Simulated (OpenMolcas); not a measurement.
## SnH2O2 (SMILES [OH][Sn][OH]): methods side by side

SnH2O2: 5 atoms, total charge 0, spin state singlet. SMILES: `[OH][Sn][OH]`. Geometry: relaxed at PBE0-D4/def2-TZVP. This is one conformer, not always the lowest.

```xyz
5

O    -0.9843    0.1778   -0.6138
Sn   -0.1537   -0.9439    0.8009
O     1.5618    0.0029    0.6361
H    -1.9012   -0.0056   -0.8314
H     1.5272    0.6951   -0.0333
```

Each level gives the HOMO–LUMO gap (eV). The values are calculated.

| level | kind | program | value (eV) | CPU time |
| --- | --- | --- | --- | --- |
| HF/def2-SVP (core potential) | Hartree–Fock | OpenMolcas | 10.74 | 4.3 s |
| BLYP/def2-SVP (core potential) | GGA | OpenMolcas | 3.65 | 19 s |
| PBE/def2-SVP (core potential) | GGA | OpenMolcas | 3.69 | 19 s |
| r2SCAN/def2-SVP (core potential) | meta-GGA | OpenMolcas | 4.04 | 21 s |
| B3LYP/def2-SVP (core potential) | global hybrid | OpenMolcas | 5.13 | 17 s |
| BHLYP/def2-SVP (core potential) | global hybrid | OpenMolcas | 7.30 | 14 s |
| PBE0/def2-SVP (core potential) | global hybrid | OpenMolcas | 5.54 | 16 s |
| B2PLYP/def2-SVP (core potential) | double hybrid | OpenMolcas | 7.49 | 12 s |

The values span 3.65 to 10.74 eV. Orbital gaps aren't excitation energies, and those of double hybrids come from the SCF part alone; they tend to grow with the share of exact exchange. Times are those of the runs behind each value, whatever else they computed, on shared processors: orders of magnitude only.

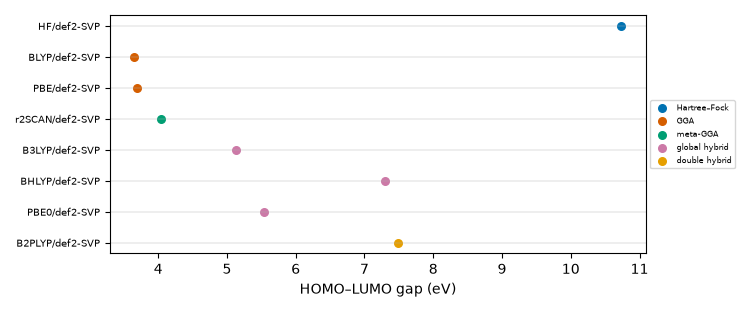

The values of the table, level by level.

Hardware for the timed runs behind this: one thread of Arm Neoverse V1. The hosts were shared with other jobs.
